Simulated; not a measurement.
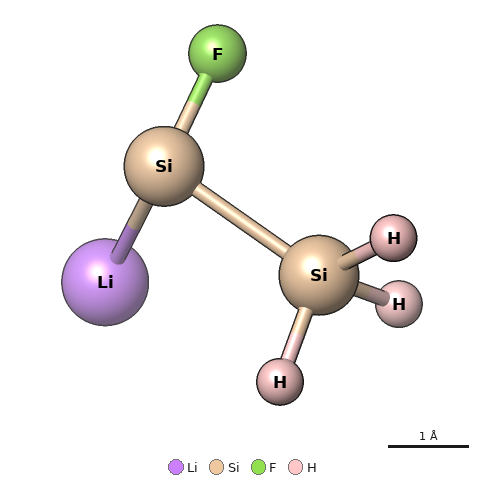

Depth is shown by fading: the farther an atom, the more it takes the colour of the background. Charge −1, singlet. The geometry was computed by an optimisation with PBE0-D4/def2-TZVPD. No frequency run is at hand to confirm it as a minimum. Masses are those of the most abundant isotopes; constants are for the rigid equilibrium geometry.

Question: What kind of rotor is it, and what are its rotational constants in MHz?

Answer: An asymmetric top (C1): A = 6139, B = 3098, C = 2425 MHz. Ray's parameter κ is −0.64, nearer the prolate limit.

Timing: the PBE0-D4/def2-TZVPD relaxation behind this (7 atoms in its input) took 61 s of wall time on 2 threads of Arm Neoverse V1. The host was shared, so the time is rough. The program was a development build.
